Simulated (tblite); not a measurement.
# GFN1-xTB run of CH4GeO2 (SMILES C[O][Ge][OH])

We compute a structure relaxation of CH4GeO2. The job is set up through a Python script.

Program for the calculation: tblite 0.8.0.

22 further runs of the same task are left out: 22 set aside as unsound or not needed.

## 1. Starting point

CH4GeO2 has 8 atoms, charge 0, and is taken as a singlet. SMILES: `C[O][Ge][OH]`. The shape comes from GFN2-xTB, which is rough for such elements, and wasn't checked as a minimum. This is one conformer, not always the lowest. The run starts from this shape.

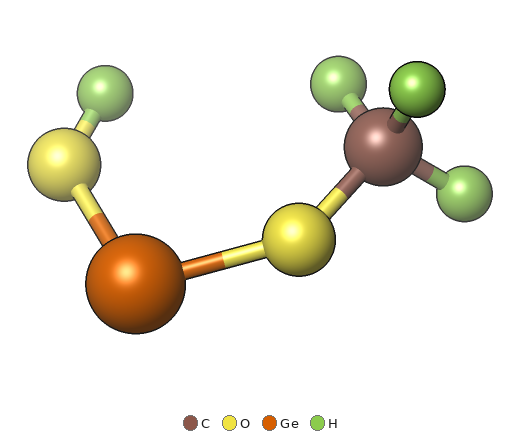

The structure, seen from a chosen angle (carbon brown, oxygen yellow, germanium orange, hydrogen green).

## 2. A geometry optimisation at GFN1-xTB

Input file geom.xyz:

```xyz
8

C      0.065640     0.840810    -0.779980
O      1.038280     0.073260    -0.121550
Ge     1.203290    -1.236570     1.073790
O     -0.474520    -1.625350     1.520630
H      0.255530     0.808300    -1.855640
H     -0.947500     0.470760    -0.590570
H      0.129490     1.877870    -0.441010
H     -1.270210    -1.209090     1.194330
```

Input file job.py:

```python
"""GFN1-xTB geometry optimisation"""
import json
import numpy as np
from tblite.interface import Calculator
from tblite.interface import symbols_to_numbers
from scipy.optimize import minimize

symbols = list(map(str, np.loadtxt("geom.xyz", skiprows=2, usecols=0, dtype=str, ndmin=1)))
numbers = np.array(symbols_to_numbers(symbols))
positions = np.loadtxt("geom.xyz", skiprows=2, usecols=(1, 2, 3), ndmin=2) / 0.5291772

xtb = Calculator("GFN1-xTB", numbers, positions, charge=0, uhf=0)
xtb.set("verbosity", 0)
xtb.set("accuracy", 0.01)
last, frames, energies, grads = [None], [], [], []

def fun(x):
    xtb.update(x.reshape(-1, 3))
    last[0] = xtb.singlepoint(last[0])
    return float(last[0].get('energy')), last[0].get('gradient').ravel()

def show(x):
    e, g = fun(x)
    frames.append(x.reshape(-1, 3).tolist())
    energies.append(e)
    grads.append(g.reshape(-1, 3).tolist())
    print(f"{len(energies) - 1:4d} {e:16.9f} {np.abs(g).max():12.3e} {np.linalg.norm(g):12.3e}")

print("step      energy/Eh       max grad     grad norm")
show(positions.ravel())
opt = minimize(fun, positions.ravel(), jac=True, method="BFGS", callback=show, options={"gtol": 3e-05, "maxiter": 500})
print("converged:", opt.success, "-", opt.message)
fun(opt.x)
sp = last[0]
final = opt.x.reshape(-1, 3)
print("final geometry (angstrom)")
for s, p in zip(symbols, final * 0.529177210903):
    print(f"{s:<2} {p[0]:12.6f} {p[1]:12.6f} {p[2]:12.6f}")
print(f"total energy: {sp.get('energy') * 27.211386:.8f} eV")
eps = np.atleast_2d(sp.get("orbital-energies")) * 27.211386
occ = np.atleast_2d(sp.get("orbital-occupations"))
filled = occ.sum(axis=0) if eps.shape[0] == 1 else occ[0]
homo = np.nonzero(filled > 0.5)[0].max()
print(f"HOMO {eps[0, homo]:.4f} eV")
if homo + 1 < eps.shape[1]:
    print(f"LUMO {eps[0, homo + 1]:.4f} eV, gap {eps[0, homo + 1] - eps[0, homo]:.4f} eV")
mu = sp.get("dipole") * 2.541746
print(f"dipole: {np.linalg.norm(mu):.4f} D, components " + " ".join(f"{c:.4f}" for c in mu))
q = sp.get("charges")
print("Charges:", " ".join(f"{s}{i + 1}={c:+.4f}" for i, (s, c) in enumerate(zip(symbols, q))))
out = {k: np.asarray(sp.get(k)).tolist() for k in ("energy", "gradient", "charges", "dipole", "orbital-energies", "orbital-occupations")}
out.update(symbols=symbols, positions=(positions * 0.529177210903).tolist(), final=final.tolist(), frames=frames, step_energies=energies, grads=grads, success=bool(opt.success))
json.dump(out, open("results.json", "w"))
```

Run with:

```
$ python job.py
```

The log of the run:

```text
step      energy/Eh       max grad     grad norm
   0    -15.343275855    4.408e-03    9.991e-03
   1    -15.343356015    2.515e-03    6.530e-03
   2    -15.343433607    1.955e-03    4.264e-03
   3    -15.343455752    1.790e-03    4.214e-03
   4    -15.343492107    1.533e-03    4.100e-03
   5    -15.343542018    2.228e-03    4.726e-03
   6    -15.343577043    2.420e-03    5.207e-03
   7    -15.343632510    2.287e-03    5.900e-03
   8    -15.343717226    2.530e-03    7.166e-03
   9    -15.343827850    2.808e-03    8.184e-03
  10    -15.343953627    2.743e-03    7.811e-03
  11    -15.344054307    3.052e-03    6.155e-03
  12    -15.344114741    2.612e-03    5.065e-03
  13    -15.344157919    2.064e-03    4.509e-03
  14    -15.344192723    1.805e-03    3.871e-03
  15    -15.344216885    1.364e-03    3.256e-03
  16    -15.344234796    1.484e-03    3.209e-03
  17    -15.344256982    1.643e-03    3.941e-03
  18    -15.344288234    1.996e-03    4.448e-03
  19    -15.344323049    2.117e-03    4.943e-03
  20    -15.344354578    1.637e-03    4.124e-03
  21    -15.344382605    2.193e-03    3.930e-03
  22    -15.344414005    3.117e-03    4.453e-03
  23    -15.344453837    3.323e-03    4.813e-03
  24    -15.344492607    2.437e-03    4.406e-03
  25    -15.344523104    2.073e-03    3.711e-03
  26    -15.344546820    1.672e-03    3.471e-03
  27    -15.344569370    1.377e-03    3.159e-03
  28    -15.344584907    1.214e-03    2.144e-03
  29    -15.344590661    6.164e-04    1.123e-03
  30    -15.344592301    3.156e-04    7.219e-04
  31    -15.344593012    2.942e-04    5.173e-04
  32    -15.344593405    1.359e-04    2.756e-04
  33    -15.344593507    5.599e-05    1.217e-04
  34    -15.344593526    4.808e-05    9.012e-05
  35    -15.344593539    4.108e-05    8.761e-05
  36    -15.344593559    3.685e-05    9.517e-05
  37    -15.344593583    4.690e-05    1.045e-04
  38    -15.344593604    4.125e-05    1.054e-04
  39    -15.344593624    5.736e-05    1.078e-04
  40    -15.344593649    6.866e-05    1.252e-04
  41    -15.344593689    7.681e-05    1.660e-04
  42    -15.344593756    1.186e-04    2.253e-04
  43    -15.344593871    1.563e-04    2.965e-04
  44    -15.344594065    1.844e-04    3.722e-04
  45    -15.344594368    1.860e-04    4.308e-04
  46    -15.344594705    1.719e-04    4.121e-04
  47    -15.344594934    1.410e-04    3.389e-04
  48    -15.344595164    1.305e-04    3.332e-04
  49    -15.344595395    1.705e-04    4.247e-04
  50    -15.344595783    2.389e-04    5.699e-04
  51    -15.344596454    2.897e-04    7.509e-04
  52    -15.344597604    3.739e-04    9.825e-04
  53    -15.344599443    5.648e-04    1.311e-03
  54    -15.344602041    9.347e-04    1.730e-03
  55    -15.344605912    1.017e-03    1.718e-03
  56    -15.344612507    1.187e-03    1.863e-03
  57    -15.344623359    9.489e-04    1.700e-03
  58    -15.344628572    1.528e-03    2.398e-03
  59    -15.344637627    1.465e-03    2.426e-03
  60    -15.344652516    9.304e-04    1.870e-03
  61    -15.344661533    1.097e-03    2.085e-03
  62    -15.344674210    7.599e-04    1.285e-03
  63    -15.344678093    1.528e-03    2.538e-03
  64    -15.344683254    9.797e-04    1.749e-03
  65    -15.344687905    7.539e-04    1.645e-03
  66    -15.344696580    6.789e-04    1.682e-03
  67    -15.344710584    8.668e-04    2.005e-03
  68    -15.344727504    9.913e-04    2.132e-03
  69    -15.344730929    5.710e-04    1.545e-03
  70    -15.344736662    6.665e-04    1.612e-03
  71    -15.344743754    1.337e-03    2.156e-03
  72    -15.344752212    1.089e-03    1.763e-03
  73    -15.344763586    1.041e-03    1.646e-03
  74    -15.344773725    6.620e-04    1.366e-03
  75    -15.344777444    8.869e-04    1.625e-03
  76    -15.344782818    7.851e-04    1.523e-03
  77    -15.344787343    4.569e-04    1.002e-03
  78    -15.344789358    6.473e-04    1.316e-03
  79    -15.344792190    5.047e-04    1.211e-03
  80    -15.344796449    4.145e-04    9.293e-04
  81    -15.344799603    3.449e-04    7.525e-04
  82    -15.344800448    1.757e-04    3.372e-04
  83    -15.344800745    1.110e-04    2.342e-04
  84    -15.344800815    6.552e-05    1.250e-04
  85    -15.344800899    1.157e-04    1.860e-04
  86    -15.344800954    6.236e-05    1.335e-04
  87    -15.344800988    3.671e-05    8.085e-05
  88    -15.344800999    2.331e-05    6.061e-05
converged: True - Optimization terminated successfully.
final geometry (angstrom)
C      0.029609     0.674564    -0.784057
O      1.067614    -0.163457    -0.334076
Ge     1.189224    -1.364670     0.981279
O     -0.467463    -1.247997     1.652381
H      0.387615     1.252226    -1.642405
H     -0.851359     0.100392    -1.099885
H     -0.291884     1.379090    -0.005821
H     -1.063357    -0.630157     1.232583
total energy: -417.55330308 eV
HOMO -11.3104 eV
LUMO -7.3459 eV, gap 3.9645 eV
dipole: 2.7330 D, components -1.8002 1.7340 -1.1053
Charges: C1=+0.1800 O2=-0.5104 Ge3=+0.5691 O4=-0.5983 H5=+0.0138 H6=+0.0060 H7=+0.0063 H8=+0.3335
```

It took 3.3 s on 1 thread of Intel Xeon at 2.50GHz (Skylake/Cascade Lake), shared host; peak memory 0.083 GiB.

Step by step:

```csv
step,energy from the first frame kept (eV),largest force (eV/Å)
0,0.0000,0.3437
4,-0.0059,0.1324
8,-0.0120,0.1770
12,-0.0228,0.1740
16,-0.0261,0.1107
20,-0.0294,0.1190
24,-0.0331,0.1266
28,-0.0356,0.0677
32,-0.0359,0.0073
36,-0.0359,0.0026
40,-0.0359,0.0044
44,-0.0359,0.0117
48,-0.0359,0.0085
52,-0.0360,0.0229
56,-0.0364,0.0644
60,-0.0375,0.0527
64,-0.0383,0.0538
68,-0.0395,0.0549
72,-0.0402,0.0609
76,-0.0410,0.0510
80,-0.0414,0.0251
84,-0.0415,0.0034
88,-0.0415,0.0015
```

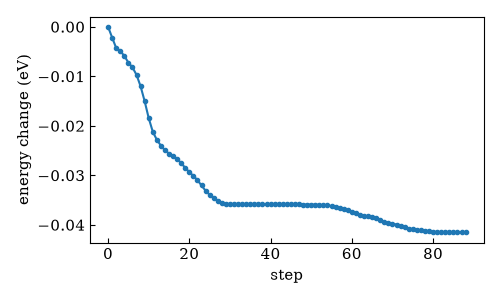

Energy along the run.

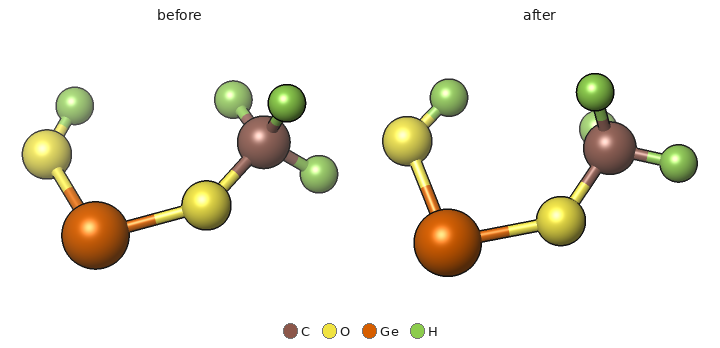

Before and after, at one scale.

After the run. Bond lengths: C1–O2 1.408 Å, O2–Ge3 1.785 Å, Ge3–O4 1.791 Å, C1–H5 1.095 Å, C1–H6 1.098 Å, C1–H7 1.098 Å, O4–H8 0.956 Å. Angles: C1–O2–Ge3 133.3°, O2–Ge3–O4 99.7°, O2–C1–H5 108.9°, O2–C1–H6 111.9°, O2–C1–H7 111.8°, Ge3–O4–H8 117.0°, H5–C1–H6 108.2°, H5–C1–H7 108.2°, H6–C1–H7 107.7°.

## 3. Outcome

At GFN1-xTB:

```
               quantity         value
total energy at the end  -15.34480 Eh
          dipole moment        2.73 D
            HOMO energy     -11.31 eV
            LUMO energy      -7.35 eV
          HOMO–LUMO gap       3.96 eV
```

In words: At the final geometry: Bond lengths: C1–O2 1.408 Å, O2–Ge3 1.785 Å, Ge3–O4 1.791 Å, C1–H5 1.095 Å, C1–H6 1.098 Å, C1–H7 1.098 Å, O4–H8 0.956 Å. Angles: C1–O2–Ge3 133.3°, O2–Ge3–O4 99.7°, O2–C1–H5 108.9°, O2–C1–H6 111.9°, O2–C1–H7 111.8°, Ge3–O4–H8 117.0°, H5–C1–H6 108.2°, H5–C1–H7 108.2°, H6–C1–H7 107.7°. The optimisation took 88 steps and changed the energy by -0.042 eV.
